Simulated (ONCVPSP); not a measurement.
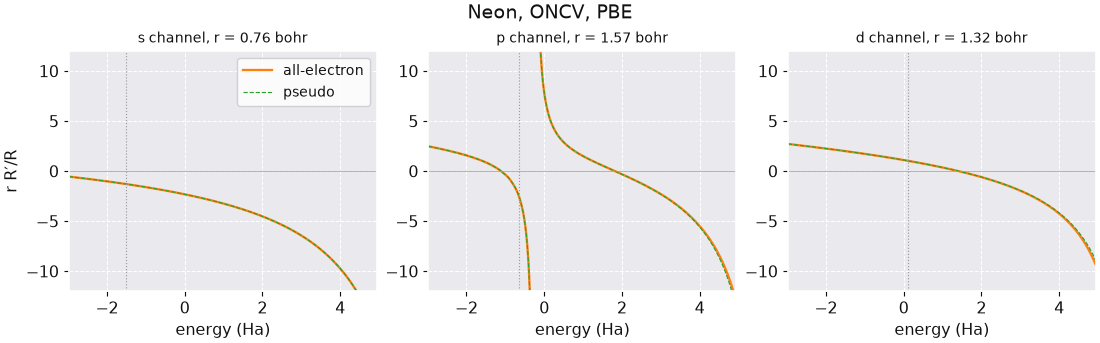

*Logarithmic derivatives r R′/R at the test radius against energy, all-electron atom (solid) and pseudo-atom (dashed). Here R(r) is the radial function. The dotted line marks the reference energy of the channel. Not drawn: f: not judged.*

- Zeros of the logarithmic derivative: s: all-electron nowhere, pseudo nowhere; p: all-electron -1.1 and 1.8 Ha, pseudo -1.1 and 1.8 Ha; d: all-electron 1.4 Ha, pseudo 1.4 Ha.
- Poles, where the radial function vanishes at the test radius: s: all-electron at no energy in the range, pseudo at no energy in the range; p: all-electron at -0.2 Ha, pseudo at -0.2 Ha; d: all-electron at no energy in the range, pseudo at no energy in the range.
- Ghost states: the plot shows none: pseudo and all-electron curves have the same branches in all channels drawn. The separate test gives: GHOST(-) flagged for s at -10793.1 eV; no localised positive-energy state flagged. The bound ghosts lie below the range of the plot.

## Run report: Ne, pseudopotential generation

- system: neon (Ne, Z = 10), core [He], reference valence 2s2 2p5.75 (an ion of charge +0.25), valence charge 8.
- method: ONCV potential, PBE, scalar-relativistic, made with ONCVPSP 4.0.1

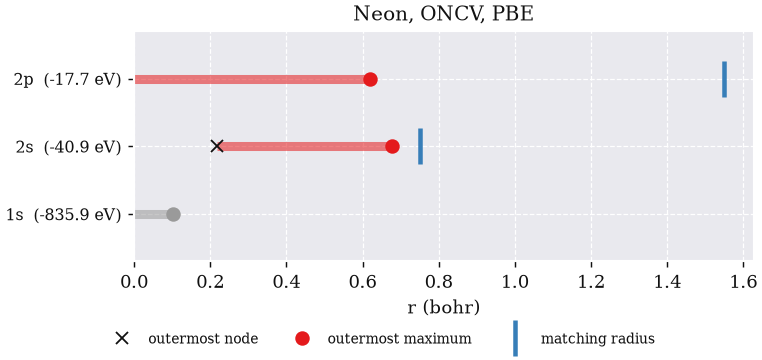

*Outer shells of the all-electron reference atom: each bar runs from the outermost node (or the nucleus) to the outermost maximum of u(r); the tick is the radius chosen for the pseudo-wave. Shells without a tick have no pseudo-wave of their own. Levels, nodes and maxima are from ld1.x, scalar-relativistic.*

- Radii against the shells: 2s: 0.75 bohr, outside the maximum; 2p: 1.55 bohr, outside the maximum.

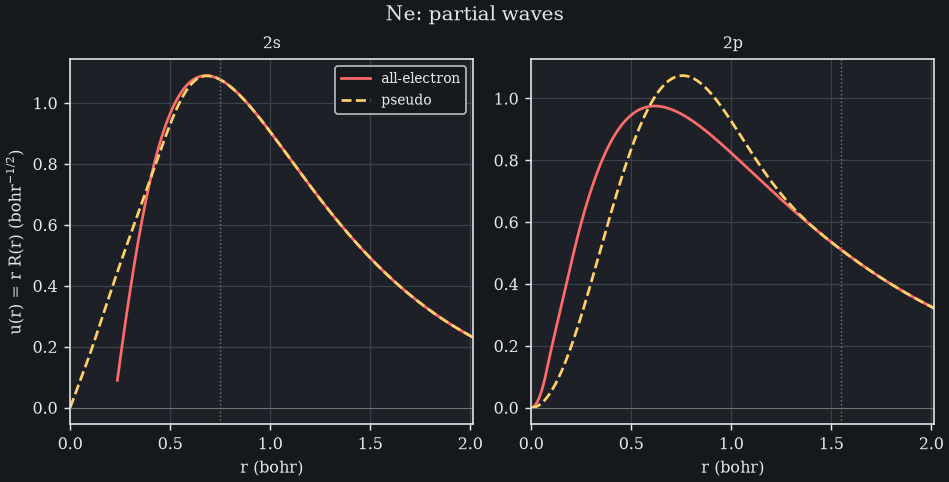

*Partial waves u(r) = r R(r), all-electron (solid) and pseudo (dashed). Dotted lines mark the matching radii. The innermost oscillations of some all-electron curves aren't drawn.*

Pseudo-waves: 2s has no node; 2p has no node.

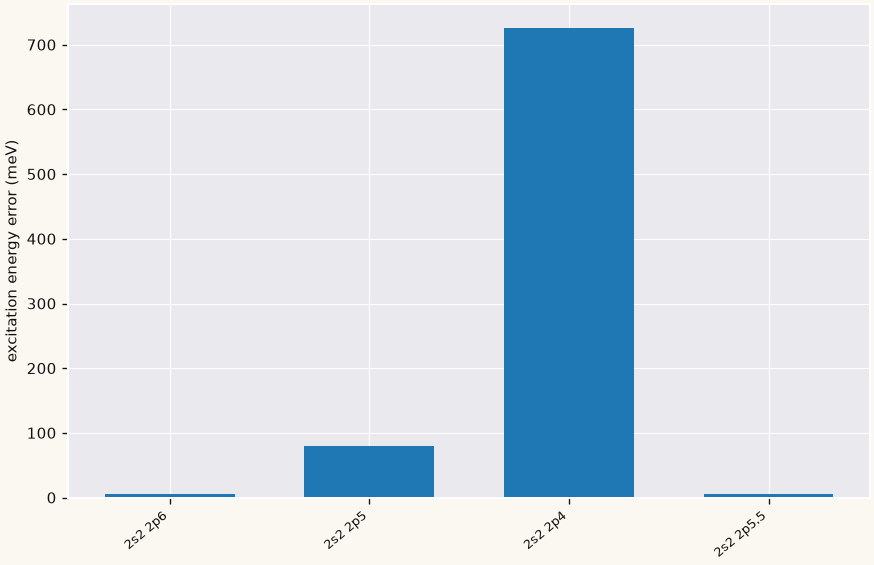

*Errors, all-electron minus pseudo, of the energies of valence configurations relative to the unpolarised reference 2s2 2p5.75.*

- Worst configuration: 2s2 2p4 (charge +2): the error is +727 meV on an all-electron energy of +61.87 eV relative to the reference, or 1.2 %.
- Configurations within 10 meV and within 50 meV: 2 and 2 of 4. The potential isn't sound: its ghost test gives GHOST(-) flagged for s at -10793.1 eV; no localised positive-energy state flagged.

Input and output of the run follow.

Input:
```
# ATOM AND REFERENCE CONFIGURATION
# atsym  z   nc   nv     iexc    psfile
  Ne 10.00    1    2        4      upf
#
#   n    l    f
    1    0    2.00
    2    0    2.00
    2    1    5.75
#
# PSEUDOPOTENTIAL AND OPTIMIZATION
# lmax
    2
#
#   l,   rc,      ep,       ncon, nbas, qcut
    0    0.75    0.00    4    7    7.90
    1    1.55    0.00    4    7    7.50
    2    1.30    0.12    4    7    8.00
#
# LOCAL POTENTIAL
# lloc, lpopt,  rc(5),   dvloc0
    4    1    0.60   -1.00
#
# VANDERBILT-KLEINMAN-BYLANDER PROJECTORs
# l, nproj, debl
    0    3    3.80
    1    2    1.70
    2    1    0.60
#
# MODEL CORE CHARGE
# icmod, fcfact, rcfact
    1    0.20    0.00
#
# LOG DERIVATIVE ANALYSIS
# epsh1, epsh2, depsh
   -3.00    5.00    0.02
#
# OUTPUT GRID
# rlmax, drl
    6.00    0.01
#
# TEST CONFIGURATIONS
# ncnf
    4
# nvcnf
#   n    l    f
    2
    2    0    2.00
    2    1    6.00
#
    2
    2    0    2.00
    2    1    5.00
#
    2
    2    0    2.00
    2    1    4.00
#
    2
    2    0    2.00
    2    1    5.50
#
```

Run as:
```bash
oncvpsp.x < Ne.dat > Ne.out
```

Log (extracts):
```
ONCVPSP  (Optimized Norm-Conservinng Vanderbilt PSeudopotential)
scalar-relativistic version 4.0.1

#   n    l    f        energy (Ha)
    1    0    2.00    -3.0719012E+01
    2    0    2.00    -1.5019265E+00
    2    1    5.75    -6.5023437E-01

Reference configufation results
  iterations    20
  all-electron total energy (Ha)   -1.28871134D+02

Begin loop to  construct optimized pseudo wave functions
and semi-local pseudopoentials for all angular momenta

   Wellstate for l =  0  n =  4
     eigenvalue =   2.2981
     asymptotic potential =   2.7981
     half-point radius =  2.7756

   Wellstate for l =  0  n =  5
     eigenvalue =   6.0981
     asymptotic potential =   6.5981
     half-point radius =  2.4042

Calculating optimized projector #   1

 for l=   0

    Fraction of norm inside rc  0.424725
    Optimizing pswf for qcut=   7.90 a_B^-1,  ecut=  31.24 Ha
    Residual kinetic energy error=  1.82D-02 Ha

    Energy error per electron        Cutoff
         Ha          eV             Ha
         0.01000     0.27211       39.10
         0.00100     0.02721      183.09
         0.00010     0.00272      223.23
         0.00001     0.00027      312.81

Calculating optimized projector #   2

 for l=   0

    Fraction of norm inside rc  0.044614
    Optimizing pswf for qcut=   7.90 a_B^-1,  ecut=  31.24 Ha
    Residual kinetic energy error=  4.70D-03 Ha

    Energy error per electron        Cutoff
         Ha          eV             Ha
         0.01000     0.27211       23.73
         0.00100     0.02721       45.25
         0.00010     0.00272      160.87
         0.00001     0.00027      290.49

Calculating optimized projector #   3

 for l=   0

    Fraction of norm inside rc  0.032085
    Optimizing pswf for qcut=   7.90 a_B^-1,  ecut=  31.24 Ha
    Residual kinetic energy error=  9.03D-03 Ha

    Energy error per electron        Cutoff
         Ha          eV             Ha
         0.01000     0.27211       30.19
         0.00100     0.02721       49.89
         0.00010     0.00272      113.22
         0.00001     0.00027      290.14

   Wellstate for l =  1  n =  4
     eigenvalue =   1.0498
     asymptotic potential =   1.5498
     half-point radius =  4.6633

Calculating optimized projector #   1

 for l=   1

    Fraction of norm inside rc  0.871714
    Optimizing pswf for qcut=   7.50 a_B^-1,  ecut=  28.15 Ha
    Residual kinetic energy error=  3.22D-04 Ha

    Energy error per electron        Cutoff
         Ha          eV             Ha
         0.01000     0.27211       21.32
         0.00100     0.02721       25.98
         0.00010     0.00272       50.70
         0.00001     0.00027       67.55

Calculating optimized projector #   2

 for l=   1

    Fraction of norm inside rc  0.073885
    Optimizing pswf for qcut=   7.50 a_B^-1,  ecut=  28.15 Ha
    Residual kinetic energy error=  4.26D-04 Ha

    Energy error per electron        Cutoff
         Ha          eV             Ha
         0.01000     0.27211       20.01
         0.00100     0.02721       26.12
         0.00010     0.00272       43.18
         0.00001     0.00027       77.97

   Wellstate for l =  2  n =  3
     eigenvalue =   0.1200
     asymptotic potential =   0.6200
     half-point radius = 14.0571

Calculating optimized projector #   1

 for l=   2

    Fraction of norm inside rc  0.000450
    Optimizing pswf for qcut=   7.99 a_B^-1,  ecut=  31.95 Ha
    Residual kinetic energy error=  7.34D-08 Ha

    Energy error per electron        Cutoff
         Ha          eV             Ha
         0.01000     0.27211        0.39
         0.00100     0.02721        1.13
         0.00010     0.00272        5.08
         0.00001     0.00027       13.65

Construct Vanderbilt / Kleinmman-Bylander projectors

B matrix Hermiticity error, ll=   0
   1   2   -2.7281E-04
   1   3    5.7737E-04
   2   3    1.2122E-04

  Orthonormal projector coefficients -5.9702E+02  2.2234E+01  6.4463E+00

B matrix Hermiticity error, ll=   1
   1   2   -7.8138E-05

  Orthonormal projector coefficients -3.5770E+00 -2.7417E+00

Model core correction analysis
  based on d2Exc/dn_idn_j

d2excae - all-electron derivatives

   -5.655635D-02   -4.830765D-02
   -4.835000D-02   -4.678490D-02

d2excps - pseudofunction derivatives with no core correction

   -5.700292D-02   -4.868671D-02
   -4.872913D-02   -4.551880D-02

rms 2nd derivative error    7.228197E-04

Polynomial model core charge

d2excps - pseudofunction derivatives with core correction

   -5.328424D-02   -4.852294D-02
   -4.856426D-02   -4.566021D-02

rms 2nd derivative error    1.736655E-03

Pseudoatom total energy  -33.404065

Diagnostic tests using Vanderbilt-Kleinman-Bylander pseudopotentials
  1 or more projectors used as specified by nproj input data

   l    rcore       rmatch      e in        delta e   norm test  slope test

   0   0.7525286   0.7753770  -1.5019265  -0.0000419   1.0000824   1.0001601
   0   0.7525286   0.7753770   2.2980735   0.0000244   1.0003294   1.0003294
   0   0.7525286   0.7753770   6.0980735   0.0000307   1.0005200   1.0005200

   1   1.5519534   1.5990740  -0.6502344  -0.0000020   1.0000624   1.0000681
   1   1.5519534   1.5990740   1.0497656   0.0000113   1.0001065   1.0001065

   2   1.3047798   1.3443958   0.1200000   0.0000131   1.0000010   1.0000010

 Testing for bound ghosts
   n   l    E NL Schr. Eq   E Basis Diag.   E Cutoff

       0                     -396.640338    460.78  WARNING - GHOST(-)
   1   0       -1.501968       -1.460426    460.78

   2   1       -0.650236       -0.649810     92.45

 Testing for highly-localized positive-energy ghosts
       l    <radius>/rc     E Basis Diag.   E Cutoff

Test configuration 0

   n   l     f        eae           eps        diff
   1   0  2.0000  -30.71901249
   2   0  2.0000   -1.50192649   -1.50196840   -4.19D-05
   2   1  5.7500   -0.65023437   -0.65023634   -1.97D-06

    Total energies and differences
      AE_ref= -1.28871134D+02  AE_tst= -1.28871134D+02  dif=  0.00D+00
      PS_ref= -3.34040655D+01  PS_tst= -3.34040655D+01  dif= -1.71D-13
      PSP excitation error=  1.71D-13

Test configuration 1

   n   l     f        eae           eps        diff
   1   0  2.0000  -30.53150383
   2   0  2.0000   -1.33786275   -1.33734673    5.16D-04
   2   1  6.0000   -0.49001745   -0.49126892   -1.25D-03

    Total energies and differences
      AE_ref= -1.28871134D+02  AE_tst= -1.29013445D+02  dif= -1.42D-01
      PS_ref= -3.34040655D+01  PS_tst= -3.35465641D+01  dif= -1.42D-01
      PSP excitation error=  1.88D-04

Test configuration 2

   n   l     f        eae           eps        diff
   1   0  2.0000  -31.36218146
   2   0  2.0000   -2.04510668   -2.04425211    8.55D-04
   2   1  5.0000   -1.18609781   -1.17637760    9.72D-03

    Total energies and differences
      AE_ref= -1.28871134D+02  AE_tst= -1.28187498D+02  dif=  6.84D-01
      PS_ref= -3.34040655D+01  PS_tst= -3.27233836D+01  dif=  6.81D-01
      PSP excitation error=  2.95D-03

Test configuration 3

   n   l     f        eae           eps        diff
   1   0  2.0000  -32.39325442
   2   0  2.0000   -2.87122970   -2.85937686    1.19D-02
   2   1  4.0000   -2.01471202   -1.97228328    4.24D-02

    Total energies and differences
      AE_ref= -1.28871134D+02  AE_tst= -1.26597431D+02  dif=  2.27D+00
      PS_ref= -3.34040655D+01  PS_tst= -3.11570864D+01  dif=  2.25D+00
      PSP excitation error=  2.67D-02

Test configuration 4

   n   l     f        eae           eps        diff
   1   0  2.0000  -30.92032589
   2   0  2.0000   -1.67490400   -1.67514661   -2.43D-04
   2   1  5.5000   -0.82001250   -0.81787743    2.14D-03

    Total energies and differences
      AE_ref= -1.28871134D+02  AE_tst= -1.28687562D+02  dif=  1.84D-01
      PS_ref= -3.34040655D+01  PS_tst= -3.32207236D+01  dif=  1.83D-01
      PSP excitation error=  2.30D-04
```

Summary:

- outcome: generated, with a ghost state
- cutoffs needed: 183 Ha and 223 Ha (the cutoffs at which the residual kinetic energy of the hardest occupied pseudo-wave falls to 1 and 0.1 mHa per electron)
- ghost test: GHOST(-) flagged for s at -10793.1 eV; no localised positive-energy state flagged
- largest excitation error: +727 meV (all-electron minus pseudo) for 2s2 2p4, out of 4 test configurations
- rms error of d²Exc/dni dnj: 0.72 mHa without and 1.74 mHa with the model core
- range over which the phases arctan(r R′/R) at the test radius agree within 0.05 rad (a looser test near the poles than one of phase shifts): s: over the whole range computed; p: over the whole range computed; d: over the whole range computed; f: not judged, local potential alone
- hardware: 1 CPU thread, shared host
- wall time: 2.6 s

Remarks:

The potential has a bound ghost state, so it can't be used as it stands. An excitation error of 727 meV in its own tests makes this a poorly transferable potential.
